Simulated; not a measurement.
## Dielectric-response calculation, with input and output: MoWSe$_{4}$

- system: MoWSe$_{4}$ (Pmmn, 12 atoms in the cell)
- method: DFT, r2SCAN, plane waves, PAW, no spin polarisation

The structure was built on a prototype by a generator; it need not be a known phase. The geometry comes from this level: r2scan-rvv10.

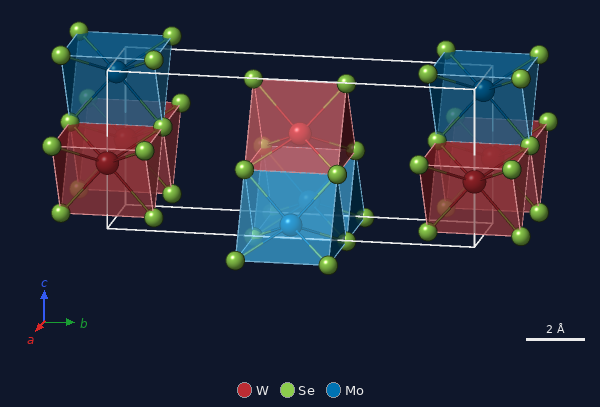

Figure 1. The structure (polyhedral view of the cell of the calculation, seen slightly off an axis; polyhedra are completed across the faces of the cell). An atom can appear more than once, as a periodic image.

Input file:
```yaml
crystal:
  lattice:
    - [3.3030572756, 0.0, 0.0]
    - [0.0, 13.1170340932, 0.0]
    - [0.0, 0.0, 5.722739009]
  atoms:
    - { symbol: W, position: [0.5, 0.5, 0.5845136123] }
    - { symbol: W, position: [0.0, 0.0, 0.4154863877] }
    - { symbol: Se, position: [0.0, 0.6264605112, 0.4167528117] }
    - { symbol: Se, position: [0.5, 0.1264605112, 0.5832471883] }
    - { symbol: Se, position: [0.0, 0.3735394888, 0.4167528117] }
    - { symbol: Se, position: [0.5, 0.8735394888, 0.5832471883] }
    - { symbol: Mo, position: [0.0, 0.5, 0.0821962115] }
    - { symbol: Mo, position: [0.5, 0.0, 0.9178037885] }
    - { symbol: Se, position: [0.5, 0.6267369159, 0.9164492587] }
    - { symbol: Se, position: [0.0, 0.1267369159, 0.0835507413] }
    - { symbol: Se, position: [0.5, 0.3732630841, 0.9164492587] }
    - { symbol: Se, position: [0.0, 0.8732630841, 0.0835507413] }
kpoints:
  mp_grid: { grid: [6, 2, 4] }
hamiltonian:
  xc: r2scan
scf:
  occupations: { method: fixed }
dielectric: {}
```

Machine: 1 × NVIDIA H100 80GB HBM3, 2 threads of AMD EPYC (Zen 3), 1656 GiB of memory available, shared host.

Log:
```
Engine: dft, x86_64-unknown-linux-gnu
Pseudopotentials: kind: paw
Pseudopotential: W, paw, valence charge 14, recommended cutoff 500 eV (meta_gga), W.paw
Pseudopotential: Se, paw, valence charge 16, recommended cutoff 500 eV (meta_gga), Se.paw
Pseudopotential: Mo, paw, valence charge 14, recommended cutoff 500 eV (meta_gga), Mo.paw
Functional definition: r2SCAN
  parameter k0 = 0.174
  parameter k1 = 0.065
  parameter a1 = 4.9479
  exchange = r2scan_x(k0 = k0, k1 = k1, a1 = a1)
  correlation = r2scan_c
Crystal: 12 atoms, lattice volume = 247.945 Å³
Basis set: ecut = 500 eV, 6247 PW (Γ), exchange–correlation on 120×384×180 points (64 copies of the dense FFT grid, shifted against one another)
Bands: 111, of which v1, the nominal top of the filled ones, is band 92 counted from 1 (91 counted from 0)
Symmetry: 8 space group operations
k-points: 28 of 48 (irreducible under 1 space group operation, time reversal used)
Non-local potential: W, projectors of the file, l = 0: 3, l = 1: 2, l = 2: 2, l = 3: 1
Non-local potential: Se, projectors of the file, l = 0: 2, l = 1: 2, l = 2: 3, l = 3: 1
Non-local potential: Mo, projectors of the file, l = 0: 3, l = 1: 2, l = 2: 2, l = 3: 1
PAW form: soft (Blöchl's): semilocal exchange-correlation on the pseudo side does not see the compensation charge
PAW frozen core: W, regenerated for the run's functional (the file was generated under x = pbe(κ = 0.804, μ = 0.2195149727645171), c = pbe(β = 0.06672455060314922))
PAW frozen core: Se, regenerated for the run's functional (the file was generated under x = pbe(κ = 0.804, μ = 0.2195149727645171), c = pbe(β = 0.06672455060314922))
PAW frozen core: Mo, regenerated for the run's functional (the file was generated under x = pbe(κ = 0.804, μ = 0.2195149727645171), c = pbe(β = 0.06672455060314922))
PAW one-centre angular grid: W, 590 points (default); XC on 160 Gauss nodes
PAW one-centre angular grid: Se, 590 points (default); XC on 160 Gauss nodes
PAW one-centre angular grid: Mo, 590 points (default); XC on 160 Gauss nodes
Initial density: superposition of atomic densities (neutral atoms: chi_scale 0, normalization atom), corrected by the library's trained network
Initial wavefunctions: pseudopotential atomic-orbital guess
Functional: x = r2scan, c = r2scan; τ floored in thin density (d = 2e-4 eV/Å³)
SCF iter   1: F=—  HF=-74562.808736 eV  |F-HF|=—  |Δ(HF+E_count)|=         —  Δρ=1.18e-2  dr2=7.68e-1  dr2_τ=1.84e-1  ethr=1.77e-3  ⟨swp⟩=4.9  Hψ=9211  notcnv=0  defer=443
preconditioner: auto → Resta (q_TF=auto, 2.596 Å⁻¹)  ε∞=5.8  [insulator: Δε(μ)=1.075 eV  Ē_g=9.103 eV  n_scr=72 (ndim 8)  ℏωp=20.0 eV  f_vac=0.059  ε∞_Penn≈5.8]
SCF iter   2: F=—  HF=-74562.966282 eV  |F-HF|=—  |Δ(HF+E_count)|=   1.58e-1  Δρ=8.22e-3  dr2=3.67e-1  dr2_τ=7.13e-2  ethr=4.17e-4  ⟨swp⟩=2.1  Hψ=4369  notcnv=0  defer=458
SCF iter   3: F=—  HF=-74562.937785 eV  |F-HF|=—  |Δ(HF+E_count)|=   2.85e-2  Δρ=3.27e-3  dr2=1.30e-2  dr2_τ=2.12e-3  ethr=2.00e-4  ⟨swp⟩=2.2  Hψ=3468  notcnv=0  defer=476
SCF iter   4: F=—  HF=-74562.948517 eV  |F-HF|=—  |Δ(HF+E_count)|=   1.07e-2  Δρ=1.18e-3  dr2=2.74e-3  dr2_τ=3.86e-4  ethr=7.08e-6  ⟨swp⟩=2.1  Hψ=3717  notcnv=0  defer=476
SCF iter   5: F=—  HF=-74562.949766 eV  |F-HF|=—  |Δ(HF+E_count)|=   1.25e-3  Δρ=1.85e-4  dr2=9.26e-5  dr2_τ=9.05e-6  ethr=1.49e-6  ⟨swp⟩=2.0  Hψ=3820  notcnv=0  defer=476
SCF iter   6: F=—  HF=-74562.949681 eV  |F-HF|=—  |Δ(HF+E_count)|=   8.50e-5  Δρ=7.98e-5  dr2=1.29e-5  dr2_τ=9.17e-7  ethr=5.03e-8  ⟨swp⟩=2.0  Hψ=4996  notcnv=0  defer=366
SCF iter   7: F=—  HF=-74562.950161 eV  |F-HF|=—  |Δ(HF+E_count)|=   4.80e-4  Δρ=1.94e-5  dr2=1.68e-6  dr2_τ=6.79e-8  ethr=7.03e-9  ⟨swp⟩=2.0  Hψ=4116  notcnv=0  defer=355
SCF iter   8: F=—  HF=-74562.950161 eV  |F-HF|=—  |Δ(HF+E_count)|=   7.23e-7  Δρ=8.20e-6  dr2=2.48e-7  dr2_τ=1.53e-8  ethr=9.15e-10  ⟨swp⟩=2.0  Hψ=4996  notcnv=0  defer=355
SCF iter   9: F=—  HF=-74562.950161 eV  |F-HF|=—  |Δ(HF+E_count)|=   2.63e-8  Δρ=3.52e-6  dr2=4.63e-8  dr2_τ=2.22e-9  ethr=1.35e-10  ⟨swp⟩=2.0  Hψ=5220  notcnv=0  defer=355
SCF iter  10: F=—  HF=-74562.950161 eV  |F-HF|=—  |Δ(HF+E_count)|=   1.48e-8  Δρ=9.42e-7  dr2=1.75e-9  dr2_τ=1.05e-10  ethr=2.52e-11  ⟨swp⟩=2.0  Hψ=3764  notcnv=0  defer=355
SCF iter  11: F=—  HF=-74562.950161 eV  |F-HF|=—  |Δ(HF+E_count)|=   2.02e-9  Δρ=4.66e-7  dr2=9.00e-10  dr2_τ=6.37e-11  ethr=1.00e-12  ⟨swp⟩=2.0  Hψ=5220  notcnv=0  defer=355
SCF iter  12: F=—  HF=-74562.950161 eV  |F-HF|=—  |Δ(HF+E_count)|=  3.06e-10  Δρ=3.76e-7  dr2=9.10e-10  dr2_τ=7.52e-11  ethr=1.00e-12  ⟨swp⟩=2.0  Hψ=3514  notcnv=0  defer=355
SCF iter  13: F=-74562.950161 eV  HF=-74562.950161 eV  |F-HF|=4.37e-11  |Δ(HF+E_count)|=  1.16e-10  Δρ=9.62e-8  dr2=2.38e-11  dr2_τ=1.73e-12  ethr=1.00e-12  ⟨swp⟩=8.9  Hψ=10803  notcnv=0
SCF 1 converged in 13 iterations: F = -74562.950161 eV  dr2 = 2.38e-11
  greatest PAW one-centre occupation: 1.000 electrons in one spin orbital (limit 2), on the Se atom at site 10 (counted from 0), in its partial waves of l = 2
the response reads at least the filled bands of the reference SCF and the lowest empty band at each k-point, and that SCF's band table does not vouch for those bands. The notice of the band table in this run's record says why
DFPT response loops at Γ: preconditioner auto → Resta (q_TF=auto, 2.596 Å⁻¹)  ε∞=7.5 (no band partly filled); β = 1.00, the filter's whole step (`scf.mixing.beta` (0.50) is not read by the response loops at its default; to damp them type it under 1.00, their step now; it binds the ground state too); Broyden in place of MSR1
── the response to a field inside a basis, on 20×6×12 k-points: an SCF that follows is theirs, and a resumed run solves both again ──
Bands: 93, of which v1, the nominal top of the filled ones, is band 92 counted from 1 (91 counted from 0)
k-points: 180 of 1440
Initial density: handed on by an earlier stage of this run
Initial wavefunctions: pseudopotential atomic-orbital guess (no wavefunctions were taken with the density)
Eigensolver: Dense (180 Hₖ)
SCF iter   1: F=—  HF=-74562.661029 eV  |F-HF|=—  |Δ(HF+E_count)|=         —  Δρ=4.45e-4  dr2=1.68e-4  dr2_τ=9.86e-5  ethr=1.00e-1
preconditioner: auto → Resta (q_TF=auto, 2.596 Å⁻¹)  ε∞=8.7  [insulator: Δε(μ)=1.096 eV  Ē_g=7.219 eV  n_scr=72 (ndim 8)  ℏωp=20.0 eV  f_vac=0.068  ε∞_Penn≈8.7]
SCF iter   2: F=—  HF=-74562.661203 eV  |F-HF|=—  |Δ(HF+E_count)|=   1.73e-4  Δρ=2.42e-4  dr2=5.55e-5  dr2_τ=6.82e-6  ethr=9.15e-8
SCF iter   3: F=—  HF=-74562.661285 eV  |F-HF|=—  |Δ(HF+E_count)|=   8.21e-5  Δρ=6.48e-5  dr2=1.07e-5  dr2_τ=2.63e-6  ethr=3.02e-8
SCF iter   4: F=—  HF=-74562.661289 eV  |F-HF|=—  |Δ(HF+E_count)|=   3.77e-6  Δρ=2.06e-5  dr2=1.23e-6  dr2_τ=1.29e-7  ethr=5.79e-9
SCF iter   5: F=—  HF=-74562.661289 eV  |F-HF|=—  |Δ(HF+E_count)|=   5.67e-7  Δρ=1.22e-5  dr2=7.14e-7  dr2_τ=7.71e-8  ethr=6.67e-10
SCF iter   6: F=-74562.661289 eV  HF=-74562.661289 eV  |F-HF|=1.63e-9  |Δ(HF+E_count)|=   6.34e-8  Δρ=3.37e-6  dr2=3.07e-8  dr2_τ=4.04e-9  ethr=3.88e-10
SCF 1 converged in 6 iterations: F = -74562.661289 eV  dr2 = 3.07e-8
  greatest PAW one-centre occupation: 1.000 electrons in one spin orbital (limit 2), on the Se atom at site 5 (counted from 0), in its partial waves of l = 2
DFPT response loops at Γ: preconditioner auto → Resta (q_TF=auto, 2.596 Å⁻¹)  ε∞=7.4 (no band partly filled); β = 1.00, the filter's whole step (`scf.mixing.beta` (0.50) is not read by the response loops at its default; to damp them type it under 1.00, their step now; it binds the ground state too); Broyden in place of MSR1
SCF converged after 13 iterations
Free energy (F): -74562.950161 eV
Harris-Foulkes:  -74562.950161 eV  (|F-HF|=4.37e-11)
Internal energy: -74562.950161 eV  (E = F + TS)
E sigma→0 (E₀):  -74562.950161 eV
Fermi energy:    12.128209 eV
--- Per-component energies (eV) ---
  E_band       = -3544.395208
  E_kinetic    = 2739.076917
  E_local      = -23908.618092  (includes V_loc(G=0)·N_el)
  E_nonlocal   = -4471.507559
  E_hartree    = 11390.378636
  E_xc         = -1645.284970
  E_vxc        = -1883.008073  (∫ρ·V_xc dr)
  E_paw        = -39022.448342  (= ΣΔE_a)
  E_vpaw       = 1096.921474  (= ΣTr[D̂ρ^β])
  E_aug_tail   = -0.001763  (compensation charges beyond the density's cutoff)
  E_vtau       = 101.984351  (kinetic-family band-sum trace: ∫τ·v_τ [+ j·A + Jᵃ·Aᵃ] dr)
  E_ewald      = -19628.808521
  E_core_change = -15.736467  (= ΣΔE_core)
  E_smearing   = -0.000000  (= −TS)
  E_closure    = 0.000000  (closes the sum)
  Σ components = -74562.950161   (vs F -74562.950161, Δ=0.00e0)
--- Band table (eV; the first three rows and the last of 28) ---
  k-point 0: bands = ["-64.0857", "-64.0857", "-51.0239", "-51.0239", "-36.5344", "-36.5344", "-36.5341", "-36.5341", "-36.5328", "-36.5327", "-36.5321", "-36.5321", "-36.5165", "-36.5165", "-36.5162", "-36.5161", "-36.5135", "-36.5135", "-36.5132", "-36.5131", "-36.5028", "-36.5028", "-36.5027", "-36.5027", "-36.4997", "-36.4994", "-36.4979", "-36.4977", "-36.4852", "-36.4850", "-36.4841", "-36.4838", "-36.4828", "-36.4825", "-36.4824", "-36.4823", "-36.4806", "-36.4806", "-36.4802", "-36.4802", "-36.4659", "-36.4657", "-36.4632", "-36.4630", "-27.7359", "-27.7359", "-27.6977", "-27.6977", "-27.6287", "-27.6287", "-24.4171", "-24.4171", "-24.3998", "-24.3998", "-24.3100", "-24.3099", "-3.4949", "-3.2716", "-2.3309", "-1.9681", "-1.4613", "-1.3651", "-1.2304", "-1.1377", "5.0997", "5.3347", "5.7118", "6.2419", "6.5176", "6.6839", "7.2390", "7.8597", "8.6594", "8.6637", "8.7464", "9.3556", "9.3560", "9.3707", "9.3710", "9.5208", "9.7125", "10.4434", "10.4468", "10.4867", "10.4904", "10.7378", "10.8164", "10.9300", "10.9427", "11.0138", "11.1134", "12.1282", "13.9947", "14.0378", "14.3348", "14.5735", "14.7537", "14.7842", "14.8371", "14.8390", "14.9740", "15.0089", "15.1307", "15.1771", "15.3734", "16.0292", "16.4495", "16.4794", "16.8538", "17.1000", "17.7509"]
  k-point 1: bands = ["-64.0857", "-64.0857", "-51.0239", "-51.0239", "-36.5344", "-36.5344", "-36.5341", "-36.5341", "-36.5326", "-36.5326", "-36.5320", "-36.5319", "-36.5165", "-36.5164", "-36.5162", "-36.5161", "-36.5137", "-36.5137", "-36.5133", "-36.5133", "-36.5028", "-36.5028", "-36.5027", "-36.5027", "-36.4997", "-36.4994", "-36.4979", "-36.4977", "-36.4852", "-36.4850", "-36.4841", "-36.4838", "-36.4828", "-36.4825", "-36.4824", "-36.4822", "-36.4806", "-36.4805", "-36.4802", "-36.4802", "-36.4659", "-36.4657", "-36.4632", "-36.4630", "-27.7340", "-27.7340", "-27.6976", "-27.6976", "-27.6286", "-27.6286", "-24.4173", "-24.4173", "-24.4032", "-24.4032", "-24.3102", "-24.3102", "-3.2667", "-3.0473", "-2.2035", "-1.8615", "-1.8575", "-1.7005", "-1.4447", "-1.2664", "5.4102", "5.8468", "6.1980", "6.5038", "6.9042", "7.1570", "7.1694", "7.8412", "8.3850", "8.7547", "8.7958", "8.8586", "8.9383", "9.5313", "9.5693", "9.5948", "9.5972", "9.9975", "10.0832", "10.1378", "10.4099", "10.5268", "10.5738", "10.7275", "10.7682", "11.1267", "11.2233", "11.7676", "13.8874", "13.9304", "14.0252", "14.2658", "14.4364", "14.4725", "14.5410", "14.6379", "14.7051", "14.9008", "15.0754", "15.1358", "15.2103", "15.9773", "16.1151", "16.3711", "17.7085", "18.3622", "18.9564"]
  k-point 2: bands = ["-64.0857", "-64.0857", "-51.0239", "-51.0239", "-36.5344", "-36.5344", "-36.5341", "-36.5340", "-36.5324", "-36.5324", "-36.5318", "-36.5318", "-36.5165", "-36.5164", "-36.5162", "-36.5161", "-36.5139", "-36.5138", "-36.5134", "-36.5134", "-36.5028", "-36.5028", "-36.5027", "-36.5026", "-36.4997", "-36.4994", "-36.4979", "-36.4977", "-36.4852", "-36.4850", "-36.4841", "-36.4838", "-36.4828", "-36.4825", "-36.4824", "-36.4822", "-36.4806", "-36.4805", "-36.4803", "-36.4802", "-36.4660", "-36.4658", "-36.4633", "-36.4631", "-27.7321", "-27.7321", "-27.6975", "-27.6975", "-27.6285", "-27.6285", "-24.4174", "-24.4174", "-24.4066", "-24.4066", "-24.3103", "-24.3103", "-2.7490", "-2.5767", "-2.4963", "-2.3063", "-1.8855", "-1.8349", "-1.6073", "-1.5532", "5.9745", "6.2512", "6.8301", "7.0715", "7.3902", "7.5855", "7.6864", "7.7349", "7.7483", "7.8911", "8.3265", "8.3433", "9.3707", "9.4120", "9.4525", "9.4905", "9.8406", "9.9772", "10.0761", "10.1058", "10.1480", "10.1758", "10.5765", "10.6664", "10.8203", "10.8525", "10.9207", "10.9798", "13.5183", "13.5927", "14.0303", "14.0331", "14.3802", "14.4009", "14.4105", "14.4456", "14.4603", "14.4957", "15.2222", "15.3435", "15.4203", "15.6762", "15.8699", "16.1356", "19.1030", "19.1519", "19.6731"]
  k-point 27: bands = ["-64.0802", "-64.0802", "-51.0113", "-51.0113", "-36.5341", "-36.5341", "-36.5330", "-36.5330", "-36.5311", "-36.5311", "-36.5310", "-36.5310", "-36.5148", "-36.5148", "-36.5142", "-36.5142", "-36.5125", "-36.5125", "-36.5124", "-36.5124", "-36.5033", "-36.5033", "-36.5023", "-36.5023", "-36.5000", "-36.5000", "-36.4999", "-36.4999", "-36.4843", "-36.4843", "-36.4841", "-36.4841", "-36.4837", "-36.4837", "-36.4811", "-36.4811", "-36.4808", "-36.4808", "-36.4799", "-36.4799", "-36.4650", "-36.4650", "-36.4621", "-36.4621", "-27.7967", "-27.7967", "-27.7154", "-27.7154", "-27.6715", "-27.6715", "-24.4981", "-24.4981", "-24.3858", "-24.3858", "-24.3810", "-24.3810", "-1.4391", "-1.4391", "-1.4154", "-1.4154", "-1.1965", "-1.1965", "-1.1505", "-1.1505", "5.3047", "5.3047", "5.6851", "5.6851", "6.5283", "6.5283", "6.5837", "6.5837", "7.5787", "7.5787", "7.6254", "7.6254", "8.6717", "8.6717", "8.7299", "8.7299", "9.5825", "9.5825", "9.6158", "9.6158", "10.7708", "10.7708", "10.8038", "10.8038", "10.9007", "10.9007", "10.9780", "10.9780", "13.8564", "13.8564", "14.1307", "14.1307", "14.3772", "14.3772", "14.6884", "14.6884", "15.5933", "15.5933", "15.6679", "15.6679", "16.1822", "16.1822", "16.4230", "16.4230", "16.7763", "16.7763", "17.7759"]
--- Dielectric response (ions clamped): 3 representative field directions + reference, inside a basis on a mesh of 1440 k-points (Σ response iterations 21) ---
  ε∞ (high-frequency dielectric tensor):
       15.184675     0.000000    -0.000000
        0.000000     6.536670    -0.000000
       -0.000000    -0.000000    15.163847
  Born effective charges Z* (e; rows j = field, columns β = displacement):
    site 0:
        -1.02245    0.00000    0.00000
         0.00000   -0.45796   -0.00000
         0.00000   -0.00000   -0.73608
    site 1:
        -1.02245    0.00000    0.00000
         0.00000   -0.45796   -0.00000
         0.00000   -0.00000   -0.73608
    site 2:
         0.61342    0.00000   -0.00000
         0.00000    0.33102    0.04163
        -0.00000    0.01655    0.55410
    site 3:
         0.61342   -0.00000   -0.00000
        -0.00000    0.33102   -0.04163
        -0.00000   -0.01655    0.55410
    site 4:
         0.61342   -0.00000   -0.00000
        -0.00000    0.33102   -0.04163
        -0.00000   -0.01655    0.55410
    site 5:
         0.61342    0.00000   -0.00000
         0.00000    0.33102    0.04163
        -0.00000    0.01655    0.55410
    site 6:
        -1.69468    0.00000    0.00000
         0.00000   -0.88929    0.00000
         0.00000   -0.00000   -1.92251
    site 7:
        -1.69468    0.00000    0.00000
         0.00000   -0.88929    0.00000
         0.00000   -0.00000   -1.92251
    site 8:
         0.74515    0.00000   -0.00000
         0.00000    0.34260   -0.04218
        -0.00000   -0.00226    0.77520
    site 9:
         0.74515   -0.00000   -0.00000
        -0.00000    0.34260    0.04218
        -0.00000    0.00226    0.77520
    site 10:
         0.74515   -0.00000   -0.00000
        -0.00000    0.34260    0.04218
        -0.00000    0.00226    0.77520
    site 11:
         0.74515    0.00000   -0.00000
         0.00000    0.34260   -0.04218
        -0.00000   -0.00226    0.77520
  Z* charge neutrality: 4.195e-2 e pre-enforcement
  solved inside a basis spanned on kpoints, on 20×6×12 k-points, taken by the longest dipole's decay: ε∞ is read to err by 5.9e-2, Z* by 1.0e-1 e (field_mesh: kpoints solves on kpoints); Z* is corrected for what the basis lacks
```

Key numbers:

| quantity | value |
| --- | --- |
| outcome | converged |
| space group (tolerance 0.01 Å) | Pmmn (59) |
| electrons treated | 184 |
| free energy | −74562.9502 eV |
| Fermi energy | 12.128 eV |
| gap on the k-point mesh | 1.07 eV |
| ε∞ (xx, yy, zz) | 15.18, 6.54, 15.16 |
| Born charges (mean of the diagonal) | Mo7, Mo8 (−1.50 e); W1, W2 (−0.74 e); Se9, Se10, Se11, Se12 (0.62 e); Se3, Se4, Se5, Se6 (0.50 e) |
| wall time | 6.2 min (CPU time 9.9 min) |
| peak memory | 17 GiB |

Remarks:

Spin–orbit coupling is left out, which matters for W.
